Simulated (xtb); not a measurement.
# C4H11Al (SMILES C[CH2][Al]([CH3])[CH3]) at GFN2-xTB

What is the vertical singlet–triplet gap of C4H11Al at GFN2-xTB? 

The results are computed with xtb 6.7.1.

6 further runs of the same task are left out: 6 set aside as unsound or not needed.

## 1. The molecule

C4H11Al: 16 atoms, total charge 0, spin state singlet. SMILES: `C[CH2][Al]([CH3])[CH3]`. Geometry: a GFN2-xTB relaxation, a rough one for these elements and not checked as a minimum.

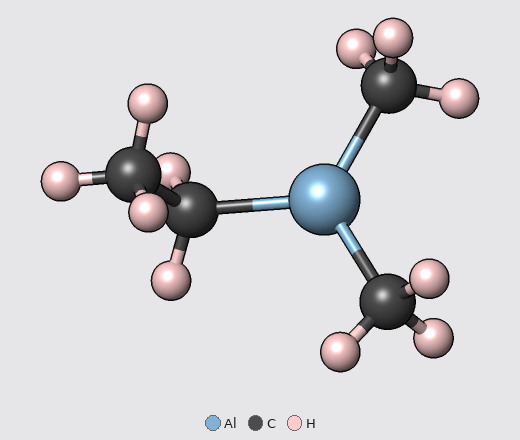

Viewed from a chosen angle; aluminium light blue, carbon dark grey, hydrogen pink.

## 2. Energy and forces at GFN2-xTB

.CHRG

```
0
```

.UHF

```
0
```

geom.xyz

```xyz
16

Al     0.262090     0.463240    -0.395390
C      2.256270     0.428390    -0.377270
H      2.654250    -0.569260    -0.162450
H      2.674410     1.105650     0.375030
H      2.690430     0.738620    -1.333420
C     -0.754970     2.178820    -0.366130
H     -0.880670     2.575720     0.646920
H     -1.762250     2.081770    -0.784750
H     -0.245270     2.963150    -0.936360
C     -0.739080    -1.281540    -0.351850
C     -1.017490    -1.761190     1.084910
H     -0.179550    -2.075060    -0.870140
H     -1.702510    -1.214830    -0.879170
H     -1.552280    -2.712040     1.093080
H     -0.084950    -1.891840     1.633050
H     -1.618450    -1.029580     1.623950
```

Started as:

```
$ xtb geom.xyz --gfn 2 --grad > xtb.out
```

The log of the run:

```text
* xtb version 6.7.1
[...]
          :  # basis functions                  37          :
[...]
          :  # electrons                        30          :
[...]
          :  Hamiltonian                  GFN2-xTB          :
[...]
          :  net charge                          0          :
          :  unpaired electrons                  0          :
[...]
   *** convergence criteria satisfied after 13 iterations ***
[...]
         ::                     SUMMARY                     ::
         :::::::::::::::::::::::::::::::::::::::::::::::::::::
         :: total energy             -15.187156632459 Eh    ::
         :: gradient norm              0.000549802265 Eh/a0 ::
         :: HOMO-LUMO gap              4.279584251923 eV    ::
         ::.................................................::
         :: SCC energy               -15.406761578964 Eh    ::
         :: -> isotropic ES            0.029827297572 Eh    ::
         :: -> anisotropic ES          0.005048340041 Eh    ::
         :: -> anisotropic XC          0.002301779156 Eh    ::
         :: -> dispersion             -0.007203492151 Eh    ::
         :: repulsion energy           0.219604946505 Eh    ::
         :: add. restraining           0.000000000000 Eh    ::
         :: total charge               0.000000000000 e     ::
         :::::::::::::::::::::::::::::::::::::::::::::::::::::
[...]
        15        2.0000           -0.3534506              -9.6179 (HOMO)
        16                         -0.1961788              -5.3383 (LUMO)
[...]
     #   Z          covCN         q      C6AA      α(0)
     1  13 Al       2.529     0.260    97.581    20.263
     2   6 C        3.608    -0.217    25.440     7.287
     3   1 H        0.924     0.053     2.288     2.365
     4   1 H        0.924     0.045     2.381     2.413
     5   1 H        0.924     0.043     2.409     2.427
     6   6 C        3.608    -0.216    25.437     7.286
     7   1 H        0.924     0.044     2.395     2.420
     8   1 H        0.924     0.052     2.301     2.372
     9   1 H        0.924     0.046     2.366     2.406
    10   6 C        3.653    -0.165    24.047     7.041
    11   6 C        3.770    -0.087    22.201     6.715
    12   1 H        0.923     0.036     2.497     2.471
    13   1 H        0.923     0.035     2.511     2.478
    14   1 H        0.924     0.024     2.670     2.555
[...]
     #   Z sym  total        # sym  WBO       # sym  WBO       # sym  WBO
 ---------------------------------------------------------------------------
     1  13 Al   3.601 --     6 C    1.021     2 C    1.020    10 C    0.959
     2   6 C    3.913 --     1 Al   1.020     4 H    0.928     5 H    0.926
                             3 H    0.924
     3   1 H    0.997 --     2 C    0.924
     4   1 H    0.998 --     2 C    0.928
     5   1 H    0.998 --     2 C    0.926
     6   6 C    3.913 --     1 Al   1.021     7 H    0.927     9 H    0.926
                             8 H    0.925
     7   1 H    0.998 --     6 C    0.927
     8   1 H    0.997 --     6 C    0.925
     9   1 H    0.998 --     6 C    0.926
    10   6 C    3.915 --    11 C    0.991     1 Al   0.959    13 H    0.927
                            12 H    0.925
[...]
molecular dipole:
                 x           y           z       tot (Debye)
 q only:        0.084       0.148      -0.082
   full:        0.082       0.142      -0.044       0.430
molecular quadrupole (traceless):
[...]
          | TOTAL ENERGY              -15.187156632459 Eh   |
          | GRADIENT NORM               0.000549802265 Eh/α |
          | HOMO-LUMO GAP               4.279584251923 eV   |
           -------------------------------------------------
[...]
```

Standard error:

```text
normal termination of xtb
```

Wall time 0.048 s (1 thread of Intel Xeon Platinum 8375C at 2.90GHz (Ice Lake), shared host).

## 3. The triplet

start.xyz

```xyz
16
C4H11Al
Al     0.262090     0.463240    -0.395390
C      2.256270     0.428390    -0.377270
H      2.654250    -0.569260    -0.162450
H      2.674410     1.105650     0.375030
H      2.690430     0.738620    -1.333420
C     -0.754970     2.178820    -0.366130
H     -0.880670     2.575720     0.646920
H     -1.762250     2.081770    -0.784750
H     -0.245270     2.963150    -0.936360
C     -0.739080    -1.281540    -0.351850
C     -1.017490    -1.761190     1.084910
H     -0.179550    -2.075060    -0.870140
H     -1.702510    -1.214830    -0.879170
H     -1.552280    -2.712040     1.093080
H     -0.084950    -1.891840     1.633050
H     -1.618450    -1.029580     1.623950
```

Started as:

```
$ xtb start.xyz --grad --gfn2 --chrg 0 -u 2 --json > start.out 2> xtb.err
```

The log of the run (excerpt; [...] marks lines left out):

```text
* xtb version 6.7.1
[...]
          :  # basis functions                  37          :
[...]
          :  # electrons                        30          :
[...]
          :  Hamiltonian                  GFN2-xTB          :
[...]
          :  net charge                          0          :
          :  unpaired electrons                  2          :
[...]
   *** convergence criteria satisfied after 28 iterations ***
[...]
         ::                     SUMMARY                     ::
         :::::::::::::::::::::::::::::::::::::::::::::::::::::
         :: total energy             -15.026562277881 Eh    ::
         :: gradient norm              0.068835026540 Eh/a0 ::
         :: HOMO-LUMO gap              1.078599304646 eV    ::
         ::.................................................::
         :: SCC energy               -15.246167224387 Eh    ::
         :: -> isotropic ES            0.011294238218 Eh    ::
         :: -> anisotropic ES          0.005521528447 Eh    ::
         :: -> anisotropic XC          0.008215820765 Eh    ::
         :: -> dispersion             -0.007172735487 Eh    ::
         :: repulsion energy           0.219604946505 Eh    ::
         :: add. restraining           0.000000000000 Eh    ::
         :: total charge               0.000000000000 e     ::
         :::::::::::::::::::::::::::::::::::::::::::::::::::::
[...]
        16        1.0000           -0.2033698              -5.5340 (HOMO)
        17                         -0.1637320              -4.4554 (LUMO)
[...]
molecular dipole:
                 x           y           z       tot (Debye)
 q only:       -0.146      -0.251       0.105
   full:       -0.145      -0.261       0.172       0.876
molecular quadrupole (traceless):
[...]
          | TOTAL ENERGY              -15.026562277881 Eh   |
          | GRADIENT NORM               0.068835026540 Eh/α |
          | HOMO-LUMO GAP               1.078599304646 eV   |
           -------------------------------------------------
[...]
```

Standard error:

```text
normal termination of xtb
```

Run time: 0.056 s. Hardware: 1 thread of Intel Xeon Platinum 8375C at 2.90GHz (Ice Lake), shared host.

## 4. What came out

Level: GFN2-xTB.

| quantity | value |
| --- | --- |
| singlet: total energy | -15.18716 Eh |
| singlet: dipole moment | 0.43 D |
| singlet: HOMO energy | -9.62 eV |
| singlet: LUMO energy | -5.34 eV |
| singlet: HOMO–LUMO gap | 4.28 eV |
| singlet: dispersion energy | -18.91 kJ/mol |
| singlet: largest force on an atom | 0.016 eV/Å |
| singlet: mean polarisability (D4 model) | 75.6 bohr³ |
| triplet: total energy | -15.02656 Eh |
| triplet: dipole moment | 0.88 D |
| triplet: HOMO energy (partly filled) | -5.53 eV |
| triplet: LUMO energy | -4.46 eV |
| triplet: dispersion energy | -18.83 kJ/mol |
| triplet: largest force on an atom | 2.541 eV/Å |
| triplet: mean polarisability (D4 model) | 75.6 bohr³ |
| vertical energy of the triplet above the singlet | 4.370 eV |

**Reading.** The method runs without spin polarisation, so open shells lack the exchange term that lowers high spin: such gaps come out too high and can have the wrong sign. At this shape the triplet lies 4.37 eV (101 kcal/mol) above the singlet. Mulliken charges (singlet) run from -0.22 on C2 to +0.26 on Al1. Mulliken charges (triplet) run from -0.18 on C6 to +0.18 on Al1.
